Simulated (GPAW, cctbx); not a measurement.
# ZrHg₃: does the functional change the density? PBE, LDA and r²SCAN

ZrHg₃, cubic, space group Pm3̄m (No. 221), with a = 4.458 Å. The same cell was run with PBE, LDA and r²SCAN in GPAW, and the bars show how far three structure factors of the conventional cell lie from those by PBE. The cell and the atoms were relaxed with PBE first. Core electrons are frozen as in free atoms, for r²SCAN as in those by PBE.

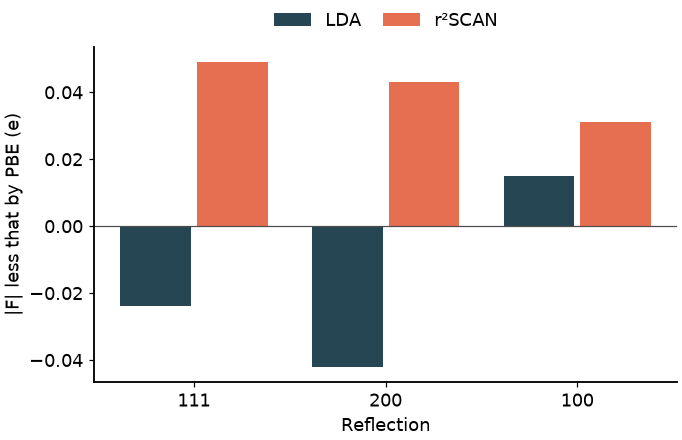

| functional | F(111) (e) | F(200) (e) | F(100) (e) |
| --- | --- | --- | --- |
| PBE | 236.753 | 228.044 | 39.208 |
| LDA | 236.729 | 228.002 | 39.223 |
| r²SCAN | 236.802 | 228.087 | 39.239 |

The largest difference is 0.049 e, by r²SCAN on 111. For comparison, bonding itself changes |F| of 111 by −0.401 e with PBE, so the choice of functional is a small correction to it. The structure is taken as given: this run doesn't tell whether it is the form that the compound takes at room conditions.

Values given without a source come from calculations.

Measured cost of the runs behind these results (ZrHg3), on shared hosts:

| program | run | level | atoms | k-mesh | cutoff | hardware | runs | wall time |
| --- | --- | --- | --- | --- | --- | --- | --- | --- |
| GPAW | SCF and density | PBE | 4 | 5×5×5 | 450 eV | 4 MPI ranks of Arm Neoverse N1 | 1 | 21 s |
| cctbx | structure factors | – | – | – | – | 1 thread of Arm Neoverse N1 | 3 | 0.43 to 0.52 s each |
| GPAW | SCF and density | LDA | 4 | 5×5×5 | 450 eV | 4 MPI ranks of Arm Neoverse N1 | 1 | 23 s |
| GPAW | SCF and density | r2SCAN | 4 | 5×5×5 | 450 eV | 4 MPI ranks of Arm Neoverse N1 | 1 | 2.1 min |

Each time is that of one step. Some steps read the files of earlier runs, which need not all be listed here.
